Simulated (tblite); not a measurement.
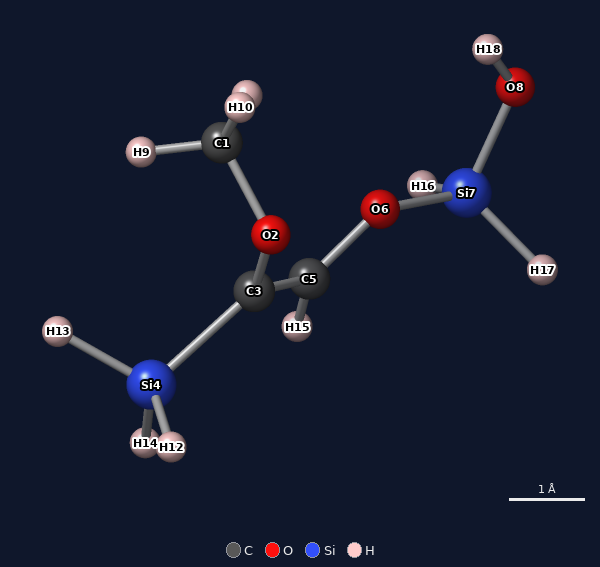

Fig. 1: The input geometry (ball-and-stick view, seen at a tilt; atoms are numbered from 1 in the order of the input). Bond lengths as drawn: C–C 1.33 Å, C–H 1.08 to 1.10 Å, C–O 1.34 to 1.41 Å, C–Si 1.88 Å, H–O 0.95 Å, H–Si 1.46 to 1.47 Å and O–Si 1.62 to 1.63 Å.

## Saddle-point search of C3H10O3Si2

- system: C3H10O3Si2
- method: GFN2-xTB saddle search (eigenvector following) and harmonic vibrations, gas phase (tblite 0.8.0)

## Input
```
{"job": {"xc": "GFN2-xTB", "basis": "xTB", "kind": "saddle"}, "charge": 0, "multiplicity": 1}
C      1.597857    -1.550199     0.556111
O      1.662299    -0.188277     0.214863
C      0.730287     0.198165    -0.751957
Si     1.406113     0.203252    -2.504799
C     -0.510235     0.548311    -0.414821
O     -0.992741     0.492487     0.836723
Si    -2.362368     1.086405     1.501055
O     -2.356857     0.481409     2.999550
H      1.782074    -2.188129    -0.316905
H      2.380017    -1.717789     1.295478
H      0.624501    -1.811990     0.985322
H      2.610899     1.029304    -2.546363
H      1.766786    -1.171487    -2.876128
H      0.369659     0.698914    -3.409517
H     -1.191383     0.892910    -1.184259
H     -3.528805     0.584614     0.778685
H     -2.315599     2.541357     1.573843
H     -1.672504    -0.129256     3.263118
```

The first line tells a small driver script what to run in tblite; the rest is the geometry in Å.

Hardware: 1 CPU thread, shared host.

Launched with:
```bash
OMP_NUM_THREADS=1 python <driver script> task.json out
```

## Log
```
step      E/eV     max force
  0    -741.49965   0.0387
  1    -741.50035   0.3703
  2    -741.50130   0.0411
  3    -741.50153   0.2754
  4    -741.50209   0.0263
  5    -741.50244   0.0386
  6    -741.50302   0.0270
  7    -741.50409   0.0357
  8    -741.50524   0.1825
  9    -741.50484   0.0244
 10    -741.50572   0.0473
 11    -741.50686   0.0346
 12    -741.50843   0.0343
 13    -741.51067   0.0397
 14    -741.51299   0.0253
 15    -741.51547   0.1589
 16    -741.51411   0.0269
 17    -741.51522   0.0311
 18    -741.51637   0.0250
 19    -741.51780   0.0630
 20    -741.51655   0.0606
 21    -741.51662   0.0475
 22    -741.51668   0.0445
 23    -741.51673   0.0513
 24    -741.51683   0.0525
 25    -741.51683   0.0527
 26    -741.51681   0.0484
 27    -741.51666   0.0638
 28    -741.51650   0.0581
 29    -741.51544   0.0256
 30    -741.51179   0.1926
 31    -741.51512   0.0279
 32    -741.51463   0.0300
 33    -741.51392   0.0199
 34    -741.51270   0.0564
 35    -741.51367   0.0233
 36    -741.51333   0.0174
 37    -741.51266   0.0175
 38    -741.51180   0.0192
 39    -741.51094   0.0178
 40    -741.50998   0.0234
 41    -741.50928   0.0150
 42    -741.50790   0.0216
 43    -741.50666   0.0304
 44    -741.50615   0.0282
 45    -741.50516   0.0326
 46    -741.50439   0.0199
 47    -741.50358   0.0920
 48    -741.50410   0.0105
 49    -741.50385   0.0279
 50    -741.50398   0.0062
 51    -741.50389   0.0032
lowest wavenumbers (cm-1): -73.4 31.5 53.2 69.9 82.0 147.9
```

## Trajectory as extended XYZ (Å, eV, eV/Å), 12 frames, from step=0 to step=51
```
18
Properties=species:S:1:pos:R:3:forces:R:3 step=0 energy=-741.49965
C     1.5979   -1.5502    0.5561   -0.0080   0.0030   0.0040
O     1.6623   -0.1883    0.2149    0.0060   0.0010  -0.0120
C     0.7303    0.1982   -0.7520    0.0350  -0.0050  -0.0090
Si    1.4061    0.2033   -2.5048    0.0020   0.0100   0.0000
C    -0.5102    0.5483   -0.4148   -0.0360   0.0020   0.0140
O    -0.9927    0.4925    0.8367    0.0020  -0.0190   0.0000
Si   -2.3624    1.0864    1.5011    0.0000  -0.0060  -0.0050
O    -2.3569    0.4814    2.9995   -0.0020  -0.0060  -0.0030
H     1.7821   -2.1881   -0.3169   -0.0140   0.0000   0.0030
H     2.3800   -1.7178    1.2955   -0.0120   0.0010   0.0060
H     0.6245   -1.8120    0.9853   -0.0100   0.0030   0.0070
H     2.6109    1.0293   -2.5464    0.0050   0.0060  -0.0050
H     1.7668   -1.1715   -2.8761    0.0030   0.0120  -0.0110
H     0.3697    0.6989   -3.4095    0.0060  -0.0020  -0.0100
H    -1.1914    0.8929   -1.1843   -0.0020  -0.0080   0.0160
H    -3.5288    0.5846    0.7787    0.0000  -0.0060  -0.0100
H    -2.3156    2.5414    1.5738    0.0150  -0.0040  -0.0080
H    -1.6725   -0.1293    3.2631    0.0100   0.0170   0.0220
18
Properties=species:S:1:pos:R:3:forces:R:3 step=4 energy=-741.50209
C     1.5938   -1.5525    0.5533   -0.0060   0.0000   0.0060
O     1.6692   -0.1911    0.2117    0.0040   0.0000  -0.0090
C     0.7354    0.2020   -0.7505    0.0150  -0.0030  -0.0050
Si    1.4061    0.2102   -2.5055    0.0010   0.0080  -0.0010
C    -0.5058    0.5460   -0.4083   -0.0150  -0.0020   0.0050
O    -0.9868    0.4819    0.8438    0.0020  -0.0140  -0.0030
Si   -2.3629    1.0743    1.4970    0.0020  -0.0050  -0.0010
O    -2.3679    0.4808    2.9998   -0.0090  -0.0040  -0.0050
H     1.7867   -2.1907   -0.3177   -0.0140  -0.0060   0.0050
H     2.3651   -1.7235    1.3032   -0.0090   0.0000   0.0030
H     0.6137   -1.8102    0.9693   -0.0080   0.0070   0.0080
H     2.6203    1.0221   -2.5478    0.0030   0.0090  -0.0020
H     1.7506   -1.1662   -2.8858    0.0050   0.0080  -0.0080
H     0.3735    0.7187   -3.4074    0.0020   0.0030  -0.0060
H    -1.1894    0.8941   -1.1736   -0.0010  -0.0070   0.0060
H    -3.5231    0.5600    0.7739   -0.0010  -0.0040  -0.0020
H    -2.3195    2.5307    1.5515    0.0110  -0.0020  -0.0080
H    -1.6592   -0.0866    3.2931    0.0180   0.0120   0.0150
18
Properties=species:S:1:pos:R:3:forces:R:3 step=9 energy=-741.50484
C     1.5943   -1.5568    0.5522   -0.0060  -0.0010   0.0040
O     1.6676   -0.1949    0.2113    0.0040  -0.0020  -0.0070
C     0.7331    0.1966   -0.7507    0.0030  -0.0010  -0.0040
Si    1.4068    0.2196   -2.5046    0.0030   0.0050  -0.0030
C    -0.5114    0.5294   -0.4089   -0.0010  -0.0040  -0.0010
O    -0.9942    0.4574    0.8424    0.0000  -0.0100  -0.0020
Si   -2.3642    1.0671    1.4932    0.0020  -0.0050  -0.0020
O    -2.3840    0.4696    2.9942    0.0050  -0.0170   0.0000
H     1.7985   -2.1936   -0.3174   -0.0140  -0.0060   0.0080
H     2.3588   -1.7247    1.3097   -0.0070  -0.0010   0.0020
H     0.6113   -1.8188    0.9586   -0.0070   0.0100   0.0080
H     2.6252    1.0262   -2.5353   -0.0010   0.0080   0.0000
H     1.7456   -1.1538   -2.9010    0.0060   0.0080  -0.0040
H     0.3791    0.7425   -3.4039    0.0020   0.0040  -0.0030
H    -1.1966    0.8755   -1.1733    0.0000  -0.0040   0.0000
H    -3.5338    0.5634    0.7796   -0.0010  -0.0020   0.0030
H    -2.2975    2.5242    1.5323    0.0080  -0.0050  -0.0050
H    -1.6388   -0.0288    3.3218    0.0040   0.0230   0.0070
18
Properties=species:S:1:pos:R:3:forces:R:3 step=13 energy=-741.51067
C     1.5754   -1.5718    0.5568   -0.0090   0.0020   0.0030
O     1.6777   -0.2168    0.1948    0.0000  -0.0090  -0.0080
C     0.7368    0.1864   -0.7557    0.0040   0.0010  -0.0040
Si    1.4142    0.2450   -2.5072    0.0040   0.0040  -0.0010
C    -0.5092    0.5089   -0.4103    0.0020  -0.0030  -0.0030
O    -0.9949    0.4250    0.8398    0.0000  -0.0070  -0.0030
Si   -2.3611    1.0502    1.4851    0.0010  -0.0060   0.0040
O    -2.3779    0.4821    2.9974    0.0270  -0.0290   0.0030
H     1.7523   -2.2249   -0.3070   -0.0170  -0.0020   0.0130
H     2.3467   -1.7479    1.3056   -0.0080   0.0000   0.0020
H     0.5924   -1.8045    0.9803   -0.0020   0.0150   0.0060
H     2.6177    1.0743   -2.5225   -0.0010   0.0050  -0.0010
H     1.7781   -1.1171   -2.9188    0.0050   0.0080  -0.0020
H     0.3807    0.7643   -3.4023    0.0030   0.0030  -0.0040
H    -1.1948    0.8589   -1.1725    0.0010  -0.0020  -0.0020
H    -3.5378    0.5289    0.7976    0.0020  -0.0010   0.0050
H    -2.2908    2.5086    1.4814    0.0070  -0.0120   0.0000
H    -1.6058    0.0503    3.3575   -0.0180   0.0340  -0.0060
18
Properties=species:S:1:pos:R:3:forces:R:3 step=18 energy=-741.51637
C     1.5507   -1.5854    0.5615   -0.0090   0.0020   0.0040
O     1.6813   -0.2387    0.1773    0.0020  -0.0070  -0.0090
C     0.7369    0.1761   -0.7639    0.0040   0.0010  -0.0050
Si    1.4266    0.2704   -2.5085    0.0040   0.0030  -0.0030
C    -0.5113    0.4887   -0.4178    0.0030  -0.0010  -0.0030
O    -0.9999    0.3930    0.8311    0.0020  -0.0050  -0.0030
Si   -2.3582    1.0318    1.4796    0.0020  -0.0080   0.0030
O    -2.3556    0.4988    3.0046    0.0090  -0.0230  -0.0040
H     1.6932   -2.2540   -0.2967   -0.0170  -0.0030   0.0140
H     2.3328   -1.7714    1.2966   -0.0100   0.0010   0.0030
H     0.5712   -1.7867    1.0079   -0.0040   0.0170   0.0060
H     2.6134    1.1237   -2.5003   -0.0010   0.0040  -0.0040
H     1.8208   -1.0794   -2.9311    0.0040   0.0060  -0.0020
H     0.3925    0.7836   -3.4066    0.0020   0.0020  -0.0050
H    -1.1965    0.8428   -1.1784    0.0020   0.0010  -0.0020
H    -3.5460    0.4895    0.8299    0.0020  -0.0020   0.0040
H    -2.2899    2.4900    1.4315    0.0060  -0.0110   0.0030
H    -1.5619    0.1273    3.3831   -0.0010   0.0220   0.0030
18
Properties=species:S:1:pos:R:3:forces:R:3 step=23 energy=-741.51673
C     1.5498   -1.5913    0.5532   -0.0080   0.0020   0.0040
O     1.6744   -0.2397    0.1846    0.0030  -0.0050  -0.0090
C     0.7357    0.1766   -0.7620    0.0030   0.0010  -0.0040
Si    1.4304    0.2694   -2.5046    0.0030   0.0040  -0.0040
C    -0.5128    0.4919   -0.4192    0.0020  -0.0010  -0.0030
O    -1.0030    0.3961    0.8286    0.0020  -0.0060  -0.0030
Si   -2.3621    1.0283    1.4808    0.0020  -0.0070   0.0000
O    -2.3592    0.4868    3.0024    0.0380  -0.0310   0.0150
H     1.7054   -2.2499   -0.3105   -0.0170  -0.0050   0.0120
H     2.3257   -1.7797    1.2941   -0.0080   0.0010   0.0030
H     0.5674   -1.8040    0.9877   -0.0060   0.0160   0.0070
H     2.6124    1.1293   -2.4963    0.0010   0.0050  -0.0040
H     1.8334   -1.0791   -2.9226    0.0040   0.0050  -0.0030
H     0.3957    0.7742   -3.4068    0.0030   0.0030  -0.0050
H    -1.1958    0.8481   -1.1808    0.0020   0.0010  -0.0020
H    -3.5525    0.4834    0.8398    0.0010  -0.0040   0.0030
H    -2.2956    2.4869    1.4317    0.0060  -0.0080   0.0020
H    -1.5493    0.1726    3.3999   -0.0320   0.0290  -0.0100
18
Properties=species:S:1:pos:R:3:forces:R:3 step=27 energy=-741.51666
C     1.5479   -1.6067    0.5368   -0.0080   0.0020   0.0030
O     1.6614   -0.2471    0.1947    0.0030  -0.0070  -0.0080
C     0.7314    0.1722   -0.7595    0.0030   0.0010  -0.0040
Si    1.4380    0.2735   -2.4969    0.0020   0.0030  -0.0040
C    -0.5182    0.4889   -0.4218    0.0020  -0.0010  -0.0020
O    -1.0113    0.3916    0.8243    0.0020  -0.0050  -0.0030
Si   -2.3671    1.0230    1.4826    0.0020  -0.0060   0.0000
O    -2.3573    0.4902    3.0069    0.0530  -0.0270   0.0230
H     1.7272   -2.2480   -0.3352   -0.0170  -0.0030   0.0130
H     2.3126   -1.7986    1.2885   -0.0070   0.0010   0.0020
H     0.5605   -1.8390    0.9497   -0.0030   0.0160   0.0080
H     2.6076    1.1504   -2.4805    0.0000   0.0040  -0.0030
H     1.8638   -1.0686   -2.9127    0.0030   0.0050  -0.0030
H     0.4032    0.7641   -3.4068    0.0020   0.0030  -0.0040
H    -1.1981    0.8483   -1.1849    0.0020   0.0010  -0.0010
H    -3.5641    0.4664    0.8662    0.0030  -0.0040   0.0020
H    -2.3035    2.4816    1.4157    0.0040  -0.0070   0.0010
H    -1.5340    0.2582    3.4329   -0.0470   0.0240  -0.0210
18
Properties=species:S:1:pos:R:3:forces:R:3 step=32 energy=-741.51463
C     1.5487   -1.6346    0.5082   -0.0070   0.0040   0.0020
O     1.6440   -0.2626    0.2125    0.0010  -0.0100  -0.0070
C     0.7269    0.1659   -0.7508    0.0030   0.0010  -0.0020
Si    1.4470    0.2765   -2.4822    0.0020   0.0030  -0.0050
C    -0.5214    0.4934   -0.4180    0.0030  -0.0010  -0.0020
O    -1.0173    0.3990    0.8266    0.0020  -0.0030  -0.0010
Si   -2.3768    1.0206    1.4852    0.0020  -0.0040   0.0020
O    -2.3527    0.5153    3.0184    0.0260  -0.0120   0.0090
H     1.7525   -2.2447   -0.3807   -0.0160  -0.0020   0.0140
H     2.3037   -1.8384    1.2663   -0.0050   0.0020   0.0020
H     0.5584   -1.8958    0.8969   -0.0020   0.0160   0.0080
H     2.5915    1.1864   -2.4614   -0.0010   0.0020  -0.0030
H     1.9151   -1.0542   -2.8885    0.0010   0.0050  -0.0030
H     0.4073    0.7339   -3.4038    0.0030   0.0030  -0.0020
H    -1.1954    0.8611   -1.1824    0.0020   0.0000   0.0000
H    -3.5720    0.4310    0.8979    0.0050  -0.0030   0.0010
H    -2.3356    2.4786    1.3866    0.0020  -0.0070   0.0000
H    -1.5238    0.3687    3.4692   -0.0200   0.0070  -0.0120
18
Properties=species:S:1:pos:R:3:forces:R:3 step=37 energy=-741.51266
C     1.5530   -1.6513    0.4916   -0.0060   0.0030   0.0030
O     1.6327   -0.2721    0.2271    0.0030  -0.0040  -0.0060
C     0.7247    0.1624   -0.7422    0.0020   0.0010  -0.0020
Si    1.4496    0.2759   -2.4717    0.0010   0.0030  -0.0030
C    -0.5216    0.5009   -0.4123    0.0030  -0.0010  -0.0020
O    -1.0188    0.4118    0.8316    0.0020  -0.0030  -0.0010
Si   -2.3858    1.0210    1.4858    0.0020  -0.0040   0.0010
O    -2.3474    0.5405    3.0266   -0.0020  -0.0040  -0.0050
H     1.7747   -2.2396   -0.4074   -0.0140  -0.0030   0.0100
H     2.3016   -1.8615    1.2542   -0.0040   0.0010   0.0020
H     0.5617   -1.9334    0.8629   -0.0030   0.0140   0.0090
H     2.5882    1.1931   -2.4486    0.0010   0.0020  -0.0030
H     1.9275   -1.0508   -2.8791    0.0010   0.0030  -0.0030
H     0.4091    0.7270   -3.3954    0.0010   0.0030  -0.0030
H    -1.1912    0.8747   -1.1777    0.0010   0.0000   0.0000
H    -3.5732    0.4018    0.9136    0.0040  -0.0030   0.0010
H    -2.3700    2.4778    1.3633    0.0020  -0.0060   0.0000
H    -1.5149    0.4218    3.4777    0.0060  -0.0010   0.0030
18
Properties=species:S:1:pos:R:3:forces:R:3 step=41 energy=-741.50928
C     1.5767   -1.6641    0.4714   -0.0060   0.0030   0.0020
O     1.6174   -0.2753    0.2532    0.0020  -0.0060  -0.0050
C     0.7211    0.1604   -0.7266    0.0020   0.0010  -0.0020
Si    1.4454    0.2665   -2.4574    0.0030   0.0020  -0.0050
C    -0.5225    0.5141   -0.4012    0.0020  -0.0010  -0.0010
O    -1.0214    0.4365    0.8421    0.0010  -0.0020  -0.0010
Si   -2.4044    1.0217    1.4839    0.0020  -0.0030   0.0000
O    -2.3530    0.5741    3.0341    0.0090  -0.0040   0.0020
H     1.8304   -2.2173   -0.4412   -0.0120  -0.0010   0.0090
H     2.3187   -1.8758    1.2400   -0.0040   0.0010   0.0020
H     0.5884   -1.9874    0.8173   -0.0010   0.0120   0.0060
H     2.6218    1.1347   -2.4234   -0.0020   0.0000  -0.0030
H     1.8666   -1.0705   -2.8946    0.0000   0.0060  -0.0010
H     0.4205    0.7748   -3.3686    0.0040   0.0000   0.0000
H    -1.1864    0.8926   -1.1693    0.0010  -0.0010   0.0000
H    -3.5741    0.3592    0.9236    0.0040  -0.0020   0.0010
H    -2.4286    2.4757    1.3322    0.0020  -0.0050   0.0000
H    -1.5167    0.4800    3.4845   -0.0050  -0.0010  -0.0040
18
Properties=species:S:1:pos:R:3:forces:R:3 step=46 energy=-741.50439
C     1.6306   -1.6767    0.4391   -0.0070   0.0050  -0.0020
O     1.5774   -0.2774    0.3080   -0.0030  -0.0190  -0.0050
C     0.7089    0.1564   -0.6966    0.0020   0.0010   0.0020
Si    1.4318    0.2388   -2.4310    0.0050   0.0000  -0.0080
C    -0.5289    0.5427   -0.3839    0.0020  -0.0010  -0.0010
O    -1.0314    0.4897    0.8579   -0.0010   0.0000   0.0000
Si   -2.4409    1.0283    1.4812    0.0000  -0.0010   0.0010
O    -2.3640    0.6338    3.0450    0.0060  -0.0010   0.0000
H     1.9576   -2.1548   -0.4922   -0.0090   0.0070   0.0120
H     2.3552   -1.8832    1.2256   -0.0040   0.0000  -0.0010
H     0.6548   -2.0881    0.7239    0.0120   0.0100  -0.0020
H     2.6920    0.9801   -2.3770   -0.0100  -0.0040  -0.0020
H     1.7103   -1.1143   -2.9322   -0.0010   0.0120   0.0040
H     0.4576    0.8810   -3.3125    0.0080  -0.0050   0.0050
H    -1.1805    0.9300   -1.1582    0.0010  -0.0010   0.0000
H    -3.5761    0.2949    0.9369    0.0040   0.0020   0.0020
H    -2.5362    2.4743    1.2875    0.0010  -0.0050   0.0010
H    -1.5182    0.5449    3.4786   -0.0050   0.0000  -0.0030
18
Properties=species:S:1:pos:R:3:forces:R:3 step=51 energy=-741.50389
C     1.6537   -1.6771    0.4305   -0.0010   0.0000   0.0000
O     1.5577   -0.2785    0.3257    0.0000  -0.0030  -0.0010
C     0.6991    0.1496   -0.6890    0.0000   0.0000   0.0000
Si    1.4244    0.2261   -2.4233    0.0000   0.0000   0.0000
C    -0.5380    0.5437   -0.3827    0.0000   0.0000   0.0000
O    -1.0428    0.4976    0.8582    0.0000   0.0000   0.0000
Si   -2.4488    1.0428    1.4824    0.0000   0.0000   0.0000
O    -2.3747    0.6403    3.0443    0.0010   0.0000   0.0000
H     2.0116   -2.1266   -0.5030   -0.0020   0.0010   0.0020
H     2.3701   -1.8761    1.2264   -0.0010   0.0000   0.0000
H     0.6867   -2.1239    0.6899    0.0020   0.0020   0.0000
H     2.6935    0.9509   -2.3672    0.0000   0.0000   0.0000
H     1.6853   -1.1269   -2.9329    0.0000   0.0000   0.0000
H     0.4592    0.8841   -3.3019    0.0000   0.0000   0.0000
H    -1.1859    0.9314   -1.1598    0.0000   0.0000   0.0000
H    -3.5886    0.3211    0.9322    0.0000   0.0000   0.0000
H    -2.5335    2.4902    1.2970    0.0000  -0.0010   0.0000
H    -1.5290    0.5314    3.4732    0.0000   0.0000   0.0000
```

## Summary

```tsv
quantity	value
outcome	converged
total energy	−741.5039 eV
point group	C1
wall time	21 s
peak memory	0.19 GiB
```

Hardware used: one thread of Arm Neoverse N1. The machine was shared with other jobs.
